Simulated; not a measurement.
**ClH7Si3: molecular dynamics**

Purpose: to follow the molecule's vibrations and see whether its bonds hold. The start is relaxed first. Runs: 250 steps of 0.5 fs under a Langevin thermostat at 50 K; 250 steps of 0.5 fs under a Langevin thermostat at 100 K. SMILES of the start: [SiH3][SiH]([SiH3])Cl.

Program: an electronic-structure code. Level of theory: RKS r2SCAN-D4/STO-3G. These are calculated values, not measurements.

**1. The starting structure**

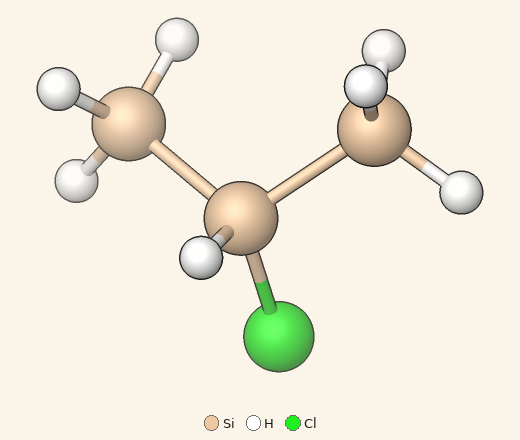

Start, viewed from a chosen angle; silicon light orange, hydrogen white, chlorine green.

As a file:

```xyz
11

Si    0.0000    0.0000    0.0000
H     0.0000    0.0000    1.4600
Si    2.0935    0.0000   -0.7393
H     2.5508   -1.3762   -0.9079
H     2.1573    0.6939   -2.0222
H     2.9510    0.6823    0.2255
Si   -1.0456    1.8115   -0.7393
H    -2.4302    1.4780   -1.0607
H    -1.0215    2.8436    0.2931
H    -0.3743    2.3069   -1.9374
Cl   -1.0032   -1.7381   -0.7093
```

**2. Relaxing the start**

input.yaml

```yaml
crystal:
  periodic: [false, false, false]
  atoms:
    - { symbol: Si, position_ang: [0.0, 0.0, 0.0] }
    - { symbol: H, position_ang: [0.0, 0.0, 1.46] }
    - { symbol: Si, position_ang: [2.0935, 0.0, -0.7393] }
    - { symbol: H, position_ang: [2.5508, -1.3762, -0.9079] }
    - { symbol: H, position_ang: [2.1573, 0.6939, -2.0222] }
    - { symbol: H, position_ang: [2.951, 0.6823, 0.2255] }
    - { symbol: Si, position_ang: [-1.0456, 1.8115, -0.7393] }
    - { symbol: H, position_ang: [-2.4302, 1.478, -1.0607] }
    - { symbol: H, position_ang: [-1.0215, 2.8436, 0.2931] }
    - { symbol: H, position_ang: [-0.3743, 2.3069, -1.9374] }
    - { symbol: Cl, position_ang: [-1.0032, -1.7381, -0.7093] }
basis:
  gaussian: { orbitals: STO-3G }
hamiltonian:
  xc: r2scan
  dispersion: d4
relax:
  f_tol: 0.02
  max_steps: 40
output:
  orbitals: {}
```

On the command line:

```
> dft run input.yaml --threads 1 --pin off --max-ram 2048MiB --backend cpu --events-out ev --progress --plain --runs-dir out
```

Standard output, shortened:

```text
Warning: RAYON_NUM_THREADS=1 ignored (pool sized by the plan → 1); use --threads N
[...]
Functional definition: r2SCAN
[...]
543 factors; integrals over basis functions are off by at most 1.3e-5 eV
[...]
mean field -35859.17221015 eV, -1317.8002725032 hartree, gradient 2.4e-5 eV, S^2 0.000000; 0 other end points of the search recorded, 0 dependent functions left out
[...]
reference -35859.17221764 eV, -1317.8002727783 hartree; 33, 33 occupied and 10, 10 virtual orbitals, 543 factors
relax step   1: F+E_penalty+E_count = -35859.24734696 eV  Δ(F+E_penalty+E_count) = +0.000e0 eV  max|allowed force component| = 8.982e-1 eV/Å  Δτ_max = 0.0000 Å  (18 SCF iters, accepted)
[...]
relax step   4: F+E_penalty+E_count = -35859.37082075 eV  Δ(F+E_penalty+E_count) = -1.366e-2 eV  max|allowed force component| = 4.492e-2 eV/Å  Δτ_max = 0.1665 Å  (18 SCF iters, accepted)
[...]
relax step   7: F+E_penalty+E_count = -35859.38956687 eV  Δ(F+E_penalty+E_count) = -3.338e-3 eV  max|allowed force component| = 1.519e-2 eV/Å  Δτ_max = 0.0668 Å  (19 SCF iters, accepted)
[...]
relax step  10: F+E_penalty+E_count = -35859.39226941 eV  Δ(F+E_penalty+E_count) = -8.966e-4 eV  max|allowed force component| = 4.115e-3 eV/Å  Δτ_max = 0.0220 Å  (20 SCF iters, accepted)
[...]
relax step  11: F+E_penalty+E_count = -35859.39243675 eV  Δ(F+E_penalty+E_count) = -1.673e-4 eV  max|allowed force component| = 1.372e-2 eV/Å  Δτ_max = 0.0318 Å  (19 SCF iters, accepted)
[...]
relax step  12: F+E_penalty+E_count = -35859.39249583 eV  Δ(F+E_penalty+E_count) = -5.908e-5 eV  max|allowed force component| = 1.665e-2 eV/Å  Δτ_max = 0.0271 Å  (20 SCF iters, accepted)
543 factors; integrals over basis functions are off by at most 2.4e-5 eV
mean field -35859.31851215 eV, -1317.8056490023 hartree, gradient 3.5e-5 eV, S^2 0.000000; 1 other end points of the search recorded, 0 dependent functions left out
[...]
reference -35859.31851969 eV, -1317.8056492796 hartree; 33, 33 occupied and 10, 10 virtual orbitals, 543 factors
Total energy: -35859.39250337 eV, -1317.8083681297 hartree
Atom 0 at    -0.016283    -0.028249    -0.178813 Å, force     0.007583    -0.001142     0.012614 eV/Å
Atom 1 at    -0.216288    -0.366006     1.220122 Å, force    -0.004354     0.004884    -0.001023 eV/Å
Atom 2 at     2.194596    -0.029214    -0.658469 Å, force    -0.000815    -0.002944    -0.006228 eV/Å
Atom 3 at     2.800261    -1.291914    -0.301171 Å, force    -0.000254     0.001878    -0.001309 eV/Å
Atom 4 at     2.414191     0.217948    -2.065189 Å, force     0.002808     0.000639     0.000959 eV/Å
Atom 5 at     2.841357     1.022851     0.095269 Å, force    -0.003598    -0.000817    -0.000210 eV/Å
Atom 6 at    -1.124947     1.879756    -0.677118 Å, force    -0.013165     0.010948    -0.001769 eV/Å
Atom 7 at    -2.533149     1.752817    -0.374719 Å, force     0.016647     0.003375    -0.003597 eV/Å
Atom 8 at    -0.578153     2.962160     0.112931 Å, force    -0.004317    -0.012504    -0.008464 eV/Å
Atom 9 at    -0.971193     2.214264    -2.075048 Å, force    -0.000948    -0.004251     0.013649 eV/Å
Atom 10 at    -0.932592    -1.632515    -1.235295 Å, force     0.000412    -0.000065    -0.004623 eV/Å
Dipole moment:     0.287588     0.503784     0.253217 e Å
```

It took 42 s on 1 thread of Arm Neoverse V2, shared host; peak memory 0.13 GiB.

The steps of the relaxation:

```csv
step,energy from step 1 (eV),largest force component (eV/Å)
1,0.0000,0.8982
2,-0.0449,0.4351
3,-0.1098,0.1484
4,-0.1235,0.0449
5,-0.1251,0.3311
6,-0.1389,0.1493
7,-0.1422,0.0152
8,-0.1429,0.1387
9,-0.1440,0.0765
10,-0.1449,0.0041
11,-0.1451,0.0137
12,-0.1451,0.0166
```

Step 1 is the start.

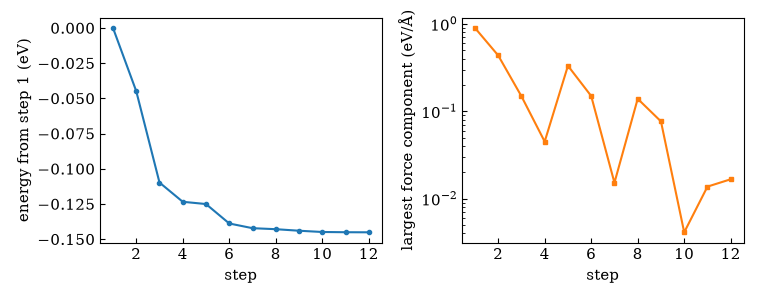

Energy and largest force along the relaxation.

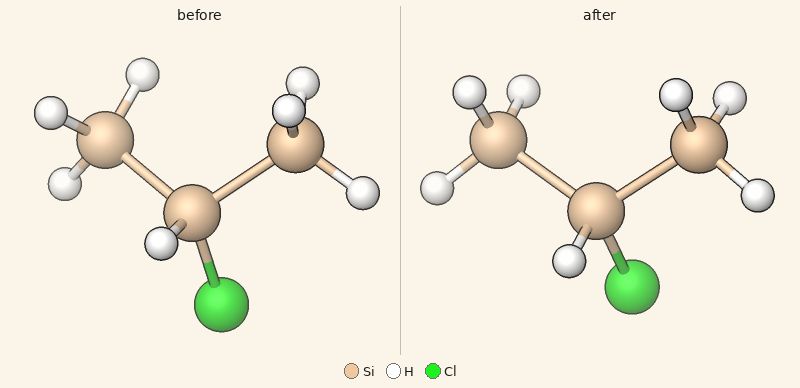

The structure before (left) and after (right), drawn at the same scale.

After: Bond lengths: Si1–H2 1.453 Å, Si1–Si3 2.262 Å, Si3–H4 1.445 Å, Si3–H5 1.445 Å, Si3–H6 1.447 Å, Si1–Si7 2.262 Å, Si7–H8 1.446 Å, Si7–H9 1.447 Å, Si7–H10 1.446 Å, Si1–Cl11 2.128 Å. Angles (14 of 18 angles, heavy atoms first): Si3–Si1–Si7 115.6°, Si3–Si1–Cl11 108.4°, Si7–Si1–Cl11 108.4°, H2–Si1–Si3 109.8°, H2–Si1–Si7 109.9°, H2–Si1–Cl11 104.1°, Si1–Si3–H4 110.9°, Si1–Si3–H5 110.8°, Si1–Si3–H6 109.0°, Si1–Si7–H8 110.9°, Si1–Si7–H9 109.0°, Si1–Si7–H10 110.9°, H4–Si3–H5 109.1°, H4–Si3–H6 108.6°.

**3. Run 1**

250 steps of 0.5 fs under a Langevin thermostat at 50 K, from the relaxed start.

input.yaml

```yaml
crystal:
  periodic: [false, false, false]
  atoms:
    - { symbol: Si, position_ang: [-0.016283, -0.028249, -0.178813] }
    - { symbol: H, position_ang: [-0.216288, -0.366006, 1.220122] }
    - { symbol: Si, position_ang: [2.194596, -0.029214, -0.658469] }
    - { symbol: H, position_ang: [2.800261, -1.291914, -0.301171] }
    - { symbol: H, position_ang: [2.414191, 0.217948, -2.065189] }
    - { symbol: H, position_ang: [2.841357, 1.022851, 0.095269] }
    - { symbol: Si, position_ang: [-1.124947, 1.879756, -0.677118] }
    - { symbol: H, position_ang: [-2.533149, 1.752817, -0.374719] }
    - { symbol: H, position_ang: [-0.578153, 2.96216, 0.112931] }
    - { symbol: H, position_ang: [-0.971193, 2.214264, -2.075048] }
    - { symbol: Cl, position_ang: [-0.932592, -1.632515, -1.235295] }
basis:
  gaussian: { orbitals: STO-3G }
hamiltonian:
  xc: r2scan
  dispersion: d4
md:
  timestep: 0.5
  n_steps: 250
  ensemble: nvt_langevin
  temperature: 50.0
  initial_velocities: maxwell_boltzmann
  seed: 588979
  friction: 0.05
```

On the command line:

```
> dft run input.yaml --threads 1 --pin off --max-ram 2048MiB --backend cpu --events-out ev --progress --plain --runs-dir out
```

Standard output, shortened:

```text
Warning: RAYON_NUM_THREADS=1 ignored (pool sized by the plan → 1); use --threads N
[...]
Functional definition: r2SCAN
[...]
543 factors; integrals over basis functions are off by at most 8.7e-6 eV
[...]
mean field -35859.31848634 eV, -1317.8056480540 hartree, gradient 1.8e-5 eV, S^2 0.000000; 0 other end points of the search recorded, 0 dependent functions left out
[...]
reference -35859.31849388 eV, -1317.8056483312 hartree; 33, 33 occupied and 10, 10 virtual orbitals, 543 factors
md step     0: t =     0.00 fs  T =    45.5 K  F+E_penalty+E_count = -35859.39247002 eV  E_kin = 0.064630 eV  (19 SCF iters)
[...]
md step    30: t =    15.00 fs  T =    45.0 K  F+E_penalty+E_count = -35859.36189699 eV  E_kin = 0.063931 eV  (15 SCF iters)
[...]
md step    60: t =    30.00 fs  T =    37.8 K  F+E_penalty+E_count = -35859.35534873 eV  E_kin = 0.053805 eV  (15 SCF iters)
[...]
md step    90: t =    45.00 fs  T =    44.2 K  F+E_penalty+E_count = -35859.33509634 eV  E_kin = 0.062903 eV  (15 SCF iters)
[...]
md step   120: t =    60.00 fs  T =    55.2 K  F+E_penalty+E_count = -35859.34131614 eV  E_kin = 0.078426 eV  (15 SCF iters)
md step   121: t =    60.50 fs  T =    57.5 K  F+E_penalty+E_count = -35859.34186489 eV  E_kin = 0.081695 eV  (15 SCF iters)
md step   122: t =    61.00 fs  T =    51.7 K  F+E_penalty+E_count = -35859.34438938 eV  E_kin = 0.073493 eV  (15 SCF iters)
```

**4. The output, continued: dynamics from the start**

The log, continued, shortened:

```text
md step   123: t =    61.50 fs  T =    59.5 K  F+E_penalty+E_count = -35859.34890805 eV  E_kin = 0.084647 eV  (15 SCF iters)
[...]
md step   155: t =    77.50 fs  T =    28.6 K  F+E_penalty+E_count = -35859.33654646 eV  E_kin = 0.040657 eV  (15 SCF iters)
[...]
md step   187: t =    93.50 fs  T =    35.2 K  F+E_penalty+E_count = -35859.33051252 eV  E_kin = 0.050102 eV  (15 SCF iters)
[...]
md step   219: t =   109.50 fs  T =    39.6 K  F+E_penalty+E_count = -35859.35535108 eV  E_kin = 0.056273 eV  (15 SCF iters)
[...]
md step   249: t =   124.50 fs  T =    59.6 K  F+E_penalty+E_count = -35859.33093308 eV  E_kin = 0.084798 eV  (15 SCF iters)
[...]
md step   250: t =   125.00 fs  T =    55.3 K  F+E_penalty+E_count = -35859.32648144 eV  E_kin = 0.078593 eV  (20 SCF iters)
Total energy: -35859.32648906 eV, -1317.8059421485 hartree
[...]
Atom 1 at    -0.250492    -0.367511     1.232785 Å, force    -0.117844    -0.133033     0.479893 eV/Å
Atom 2 at     2.229616     0.005404    -0.478780 Å, force    -0.144482    -0.468977    -0.596997 eV/Å
Atom 3 at     2.730873    -1.246097     0.031558 Å, force     0.191236     0.019028     0.142740 eV/Å
Atom 4 at     2.527992     0.052579    -1.891905 Å, force    -0.071722     0.006337    -0.022406 eV/Å
Atom 5 at     2.891530     1.119460     0.118752 Å, force     0.190605     0.332022     0.396139 eV/Å
Atom 6 at    -1.114512     1.924626    -0.545214 Å, force    -0.490775     0.556479     0.256332 eV/Å
Atom 7 at    -2.546153     1.731961    -0.333054 Å, force     0.349262    -0.002010    -0.213230 eV/Å
Atom 8 at    -0.688149     2.888883     0.455741 Å, force     0.017669     0.015272    -0.246776 eV/Å
Atom 9 at    -0.854717     2.444975    -1.877018 Å, force    -0.061578    -0.066829     0.211039 eV/Å
Atom 10 at    -0.890751    -1.519861    -1.304467 Å, force     0.280683     0.337804     0.286603 eV/Å
Dipole moment:     0.303809     0.524810     0.294376 e Å
```

Wall time 13 min (1 thread of Arm Neoverse V2, shared host); peak memory 0.12 GiB.

**5. What the atoms did**

One step in 18; energies are changes from step 0:

```csv
time (fs),T (K),potential energy change (meV/atom)
0.0,45,0.0
9.0,28,3.2
18.0,45,3.0
27.0,35,3.8
36.0,34,3.9
45.0,44,5.2
54.0,40,5.5
63.0,64,3.0
72.0,45,5.2
81.0,45,5.6
90.0,61,3.7
99.0,40,5.4
108.0,42,3.8
117.0,46,4.5
125.0,55,6.0
```

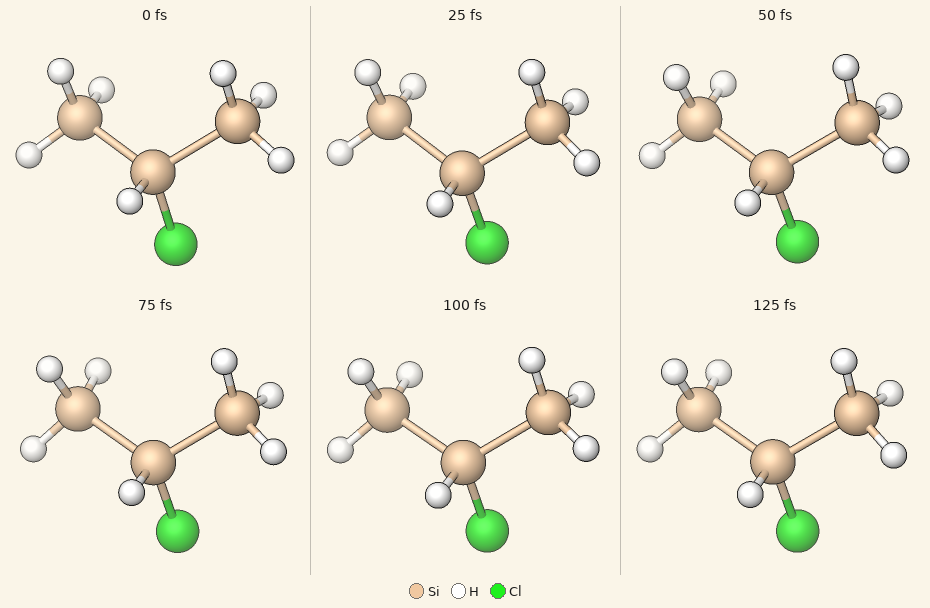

The system at six times, viewed from a chosen angle. Sticks join atoms within a bonding distance in each frame.

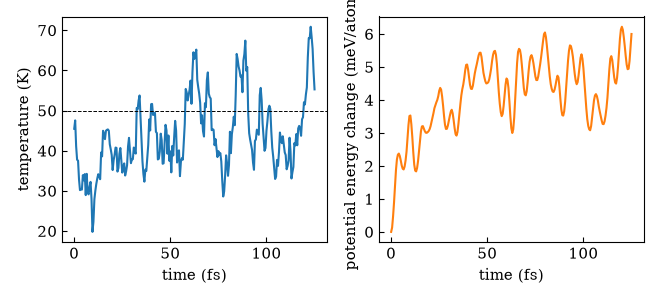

Time series of the run, each on its own scale. The dashed line is the set temperature.

**6. Positions and forces**

Extended XYZ, with forces in eV/Å:

```xyz
11
time_fs=15.5 T=44 dE=0.0336
Si   -0.019   -0.033   -0.156   -0.409    0.279    0.361
H    -0.268   -0.362    1.257    0.194    0.028   -0.427
Si    2.183   -0.039   -0.664    0.292    0.221    0.159
H     2.774   -1.286   -0.240    0.035   -0.049   -0.035
H     2.409    0.134   -2.089   -0.085   -0.007    0.181
H     2.862    1.038    0.051   -0.191   -0.200   -0.186
Si   -1.122    1.894   -0.668    0.644   -0.058   -0.713
H    -2.542    1.837   -0.488   -0.299   -0.107    0.169
H    -0.571    2.962    0.128   -0.024    0.082    0.140
H    -0.863    2.230   -2.067   -0.087   -0.091    0.376
Cl   -0.911   -1.624   -1.242   -0.072   -0.098   -0.027
11
time_fs=31.0 T=41 dE=0.0400
Si   -0.030   -0.029   -0.143   -0.043    0.329    0.160
H    -0.238   -0.408    1.257    0.026    0.113   -0.289
Si    2.168   -0.038   -0.655   -0.112   -0.800   -0.191
H     2.737   -1.278   -0.144   -0.017    0.218   -0.277
H     2.382    0.089   -2.090   -0.025   -0.080    0.304
H     2.828    1.028    0.010    0.313    0.610    0.282
Si   -1.121    1.897   -0.660   -0.260   -0.171    0.265
H    -2.562    1.771   -0.478    0.331    0.021   -0.055
H    -0.634    2.944    0.208   -0.009    0.042    0.063
H    -0.842    2.299   -2.015   -0.002   -0.029   -0.142
Cl   -0.891   -1.601   -1.264   -0.203   -0.255   -0.121
11
time_fs=47.0 T=41 dE=0.0583
Si   -0.032    0.002   -0.161    0.597    0.073   -0.366
H    -0.252   -0.316    1.211   -0.100   -0.280    0.663
Si    2.180   -0.024   -0.647    0.306   -0.191    0.313
H     2.790   -1.233   -0.108   -0.133    0.246   -0.090
H     2.382   -0.018   -2.071   -0.025    0.020   -0.180
H     2.885    1.119   -0.094   -0.178   -0.083   -0.001
Si   -1.125    1.878   -0.649    0.108    1.019   -0.802
H    -2.560    1.750   -0.545   -0.017   -0.048    0.073
H    -0.662    2.928    0.240   -0.126   -0.123    0.026
H    -0.792    2.330   -2.007   -0.189   -0.258    0.518
Cl   -0.877   -1.577   -1.271   -0.245   -0.376   -0.154
11
time_fs=62.5 T=63 dE=0.0346
Si   -0.016    0.016   -0.150    0.138   -0.162   -0.301
H    -0.271   -0.405    1.208    0.006    0.086    0.238
Si    2.196   -0.023   -0.624   -0.211    0.191    0.234
H     2.751   -1.223   -0.055    0.187   -0.109    0.009
H     2.384   -0.025   -2.054    0.093    0.043   -0.043
H     2.851    1.132   -0.034   -0.023   -0.124   -0.118
Si   -1.141    1.900   -0.646    0.281    0.343    0.231
H    -2.550    1.707   -0.507   -0.429   -0.117   -0.107
H    -0.772    2.901    0.329    0.088    0.083   -0.024
H    -0.824    2.410   -1.962   -0.029   -0.084    0.008
Cl   -0.875   -1.558   -1.289   -0.101   -0.151   -0.127
11
time_fs=78.0 T=30 dE=0.0583
Si    0.010    0.004   -0.159   -0.328    0.665    0.138
H    -0.166   -0.366    1.239   -0.143   -0.015   -0.139
Si    2.209   -0.013   -0.589    0.631    0.047   -0.189
H     2.785   -1.207   -0.020    0.026   -0.070    0.019
H     2.492   -0.018   -2.015   -0.080    0.098    0.219
H     2.877    1.122    0.033   -0.188   -0.110   -0.150
Si   -1.145    1.929   -0.618   -0.406   -0.376    0.231
H    -2.584    1.668   -0.570    0.426    0.101    0.121
H    -0.803    2.990    0.300   -0.023   -0.096    0.242
H    -0.863    2.464   -1.914    0.194   -0.062   -0.460
Cl   -0.873   -1.546   -1.299   -0.109   -0.183   -0.033
11
time_fs=94.0 T=42 dE=0.0606
Si    0.011    0.014   -0.166   -0.096    0.170    0.968
H    -0.273   -0.430    1.214    0.217    0.266   -0.458
Si    2.248   -0.008   -0.557    0.166    0.831    0.090
H     2.902   -1.158    0.034   -0.073    0.051   -0.044
H     2.500    0.028   -1.986    0.001   -0.098    0.137
H     2.832    1.224    0.010   -0.254   -0.648   -0.205
Si   -1.153    1.930   -0.584    0.104   -0.258    0.161
H    -2.577    1.681   -0.461    0.124   -0.017   -0.112
H    -0.820    2.958    0.388    0.101   -0.094   -0.218
H    -0.838    2.363   -1.928   -0.092    0.176    0.082
Cl   -0.877   -1.524   -1.296   -0.199   -0.380   -0.401
11
time_fs=109.5 T=40 dE=0.0371
Si    0.000    0.039   -0.138    0.095   -0.164    0.194
H    -0.289   -0.319    1.256    0.150   -0.039   -0.349
Si    2.252    0.006   -0.526   -0.116   -0.365    0.205
H     2.850   -1.165    0.098   -0.171    0.122   -0.184
H     2.542   -0.011   -1.945   -0.034    0.033    0.077
H     2.895    1.146    0.078   -0.055    0.211   -0.022
Si   -1.148    1.933   -0.565    0.103   -0.095   -0.271
H    -2.564    1.713   -0.392   -0.033    0.019   -0.032
H    -0.705    2.910    0.380    0.051    0.334    0.317
H    -0.880    2.464   -1.883   -0.065   -0.083   -0.032
Cl   -0.883   -1.517   -1.303    0.075    0.026    0.098
11
time_fs=125.0 T=55 dE=0.0660
Si    0.007    0.043   -0.116   -0.143   -0.596   -0.693
H    -0.251   -0.367    1.233   -0.118   -0.133    0.480
Si    2.230    0.005   -0.479   -0.144   -0.469   -0.597
H     2.731   -1.246    0.032    0.191    0.019    0.143
H     2.528    0.053   -1.892   -0.072    0.006   -0.022
H     2.892    1.119    0.119    0.191    0.332    0.396
Si   -1.115    1.925   -0.545   -0.491    0.556    0.256
H    -2.546    1.732   -0.333    0.349   -0.002   -0.213
H    -0.688    2.889    0.456    0.018    0.015   -0.247
H    -0.855    2.445   -1.877   -0.062   -0.067    0.211
Cl   -0.891   -1.520   -1.304    0.281    0.338    0.287
```

Reading of run 1. Against a set 50 K the second half averages 47 K with a spread of 10 K. The bonding pattern survives the run.

**7. Run 2**

250 steps of 0.5 fs under a Langevin thermostat at 100 K, from the relaxed start.

Changes to input.yaml since step 3:

```diff
@@ -23,5 +23,5 @@
   ensemble: nvt_langevin
-  temperature: 50.0
+  temperature: 100.0
   initial_velocities: maxwell_boltzmann
-  seed: 588979
-  friction: 0.05
+  seed: 673382
+  friction: 0.01
```

On the command line:

```
> dft run input.yaml --threads 1 --pin off --max-ram 2048MiB --backend cpu --events-out ev --progress --plain --runs-dir out
```

Standard output, shortened:

```text
Warning: RAYON_NUM_THREADS=1 ignored (pool sized by the plan → 1); use --threads N
[...]
Functional definition: r2SCAN
[...]
543 factors; integrals over basis functions are off by at most 8.7e-6 eV
[...]
mean field -35859.31848634 eV, -1317.8056480540 hartree, gradient 1.8e-5 eV, S^2 0.000000; 0 other end points of the search recorded, 0 dependent functions left out
[...]
reference -35859.31849388 eV, -1317.8056483312 hartree; 33, 33 occupied and 10, 10 virtual orbitals, 543 factors
md step     0: t =     0.00 fs  T =    90.9 K  F+E_penalty+E_count = -35859.39247002 eV  E_kin = 0.129260 eV  (19 SCF iters)
[...]
md step    30: t =    15.00 fs  T =    46.6 K  F+E_penalty+E_count = -35859.29522727 eV  E_kin = 0.066214 eV  (15 SCF iters)
[...]
md step    60: t =    30.00 fs  T =    89.6 K  F+E_penalty+E_count = -35859.34396469 eV  E_kin = 0.127351 eV  (17 SCF iters)
[...]
md step    90: t =    45.00 fs  T =    61.0 K  F+E_penalty+E_count = -35859.30849939 eV  E_kin = 0.086719 eV  (15 SCF iters)
[...]
md step   120: t =    60.00 fs  T =    77.6 K  F+E_penalty+E_count = -35859.31764781 eV  E_kin = 0.110322 eV  (17 SCF iters)
md step   121: t =    60.50 fs  T =    75.1 K  F+E_penalty+E_count = -35859.31698774 eV  E_kin = 0.106849 eV  (17 SCF iters)
md step   122: t =    61.00 fs  T =    76.2 K  F+E_penalty+E_count = -35859.31620520 eV  E_kin = 0.108309 eV  (17 SCF iters)
```

(Part 1 of 2 ends here.)
